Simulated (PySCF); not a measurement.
## NMR shielding calculation, with input and output: C8H9B

System: C8H9B, SMILES Bc1ccc(C=C)cc1.
Method: GIAO PBE0/pcSseg-1 NMR shielding, non-relativistic, IEF-PCM dimethylsulfoxide (PySCF 2.14.0).

The geometry comes from this level: PBE0-D3(BJ)/def2-SVP. It belongs to a series of runs on one base structure; here: solvent dimethylsulfoxide. Figures and captions count atoms from 1; the log counts them from 0 in places.

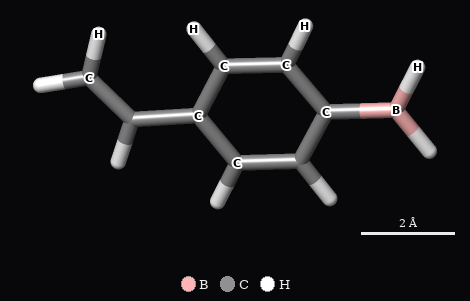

**Figure 1.** The input geometry (stick view, seen at a tilt). Bond lengths as drawn: B–C 1.54 Å, B–H 1.21 Å, C–C 1.34 to 1.47 Å and C–H 1.09 to 1.10 Å.

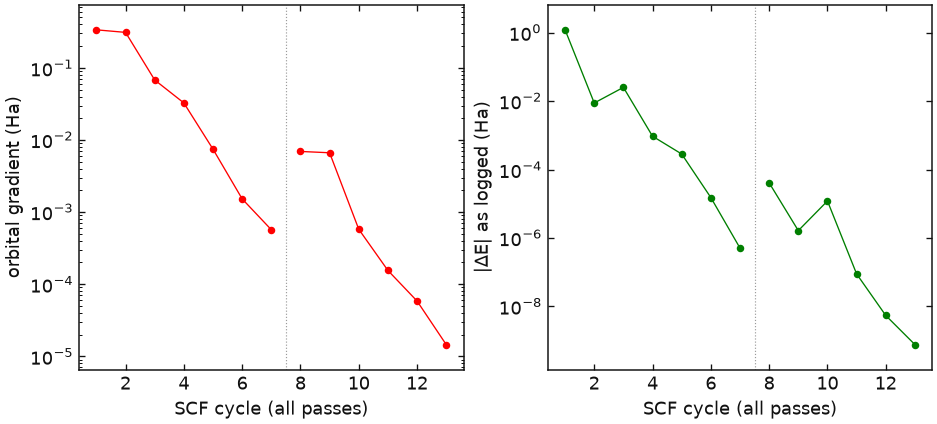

**Figure 2.** Convergence of the self-consistent field: orbital gradient and size of the energy change against the SCF cycle. The dotted line marks the change from a coarse to the final integration grid. The first 7 cycles use a coarse grid, the final grid takes over at cycle 8, and the field converges after 13 cycles in all.

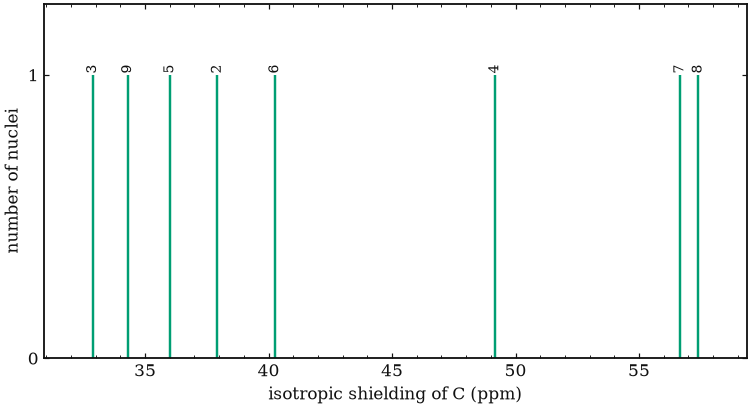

**Figure 3.** Isotropic shieldings of the carbon nuclei in this fixed geometry, labelled by atom number; shielding grows to the right, so chemical shift grows to the left. The least shielded is C3 (32.9 ppm), the most shielded C8 (57.4 ppm).

The input and output of the run follow.

**The input**
```
{"job": {"kind": "nmr", "xc": "PBE0", "basis": "pcSseg-1", "solvent": "dimethylsulfoxide", "pop": false}, "charge": 0, "multiplicity": 1}
B     -3.142078     0.083618    -0.001983
C     -1.620148    -0.091589     0.125498
C     -0.889392    -0.858377    -0.803829
C      0.484986    -1.015496    -0.688982
C      1.194866    -0.415486     0.365089
C      2.645180    -0.618313     0.444512
C      3.468153    -0.177824     1.404186
C      0.477528     0.355452     1.298622
C     -0.893811     0.508981     1.177677
H     -3.743357    -0.440166    -0.912717
H     -3.750184     0.747963     0.806929
H     -1.420383    -1.335872    -1.631625
H      1.031504    -1.614691    -1.422172
H      3.073331    -1.199599    -0.379794
H      3.115518     0.402687     2.260832
H      4.538562    -0.390762     1.363457
H      1.004367     0.839569     2.123533
H     -1.433259     1.112159     1.912977
```

The first line tells a small driver script what to run in PySCF; the rest is the geometry in Å.

Launch command:
```bash
OMP_NUM_THREADS=1 python <driver script> task.json out
```

**Output**
```
coarse grid: 15360 points
cycle   1  E = -334.5412658140  dE =  1.210e+00  |g| = 3.366e-01  |ddm| = 4.134e+00
cycle   2  E = -334.5500742134  dE = -8.808e-03  |g| = 3.103e-01  |ddm| = 8.052e-01
cycle   3  E = -334.5752643641  dE = -2.519e-02  |g| = 6.785e-02  |ddm| = 3.305e-01
cycle   4  E = -334.5762039090  dE = -9.395e-04  |g| = 3.261e-02  |ddm| = 8.500e-02
cycle   5  E = -334.5764882568  dE = -2.843e-04  |g| = 7.446e-03  |ddm| = 3.807e-02
cycle   6  E = -334.5765034248  dE = -1.517e-05  |g| = 1.522e-03  |ddm| = 7.618e-03
cycle   7  E = -334.5765039316  dE = -5.068e-07  |g| = 5.683e-04  |ddm| = 1.513e-03
final grid: 149224 points
cycle   8  E = -334.6296945653  dE = -4.087e-05  |g| = 6.923e-03  |ddm| = 5.330e-02
cycle   9  E = -334.6296962059  dE = -1.641e-06  |g| = 6.637e-03  |ddm| = 1.487e-02
cycle  10  E = -334.6297082756  dE = -1.207e-05  |g| = 5.770e-04  |ddm| = 7.111e-03
cycle  11  E = -334.6297083646  dE = -8.901e-08  |g| = 1.548e-04  |ddm| = 6.817e-04
cycle  12  E = -334.6297083700  dE = -5.440e-09  |g| = 5.827e-05  |ddm| = 1.584e-04
cycle  13  E = -334.6297083708  dE = -7.675e-10  |g| = 1.450e-05  |ddm| = 5.334e-05
converged SCF energy = -334.6297083708

GIAO shielding tensors (ppm)
atom      isotropic    diamagn.    paramagn.     s11        s22        s33       span
  0 B       27.503     192.111    -164.608    -16.200    -15.353    114.062    130.262
  1 C       37.919     253.325    -215.406    -43.209    -41.327    198.292    241.500
  2 C       32.871     254.016    -221.145    -73.912     11.250    161.275    235.186
  3 C       49.157     252.655    -203.498    -49.349     37.068    159.752    209.101
  4 C       36.001     260.498    -224.497    -62.801     -3.742    174.546    237.347
  5 C       40.249     248.333    -208.084    -73.560     52.671    141.636    215.196
  6 C       56.651     255.227    -198.576    -58.310     57.397    170.867    229.177
  7 C       57.392     252.911    -195.519    -47.890     40.003    180.062    227.952
  8 C       34.290     253.916    -219.626    -72.539     13.048    162.361    234.900
  9 H       24.207      28.962      -4.755     19.462     25.764     27.396      7.933
 10 H       24.198      28.961      -4.764     19.465     25.731     27.396      7.930
 11 H       22.957      32.079      -9.122     19.772     22.657     26.443      6.671
 12 H       23.653      32.974      -9.321     20.122     23.380     27.458      7.336
 13 H       24.269      30.043      -5.774     21.472     23.047     28.289      6.817
 14 H       24.464      31.512      -7.048     22.206     22.611     28.576      6.370
 15 H       25.111      25.584      -0.473     23.159     23.838     28.336      5.177
 16 H       22.934      33.734     -10.800     18.457     22.822     27.523      9.066
 17 H       22.948      31.960      -9.013     19.554     22.706     26.584      7.030
```

**Summary**

- outcome: converged
- total energy: −334.629708 hartree
- HOMO: −6.96 eV
- LUMO: −2.31 eV
- dipole moment: 2.80 D
- isotropic shielding, B: 27.5 ppm
- isotropic shielding, C: 32.9 to 57.4 ppm
- isotropic shielding, H: 22.9 to 25.1 ppm
- hardware: 1 CPU thread, shared host
- wall time: 46 s
- peak memory: 0.98 GiB

Hardware: one thread of Arm Neoverse N1. The machine was shared with other jobs.
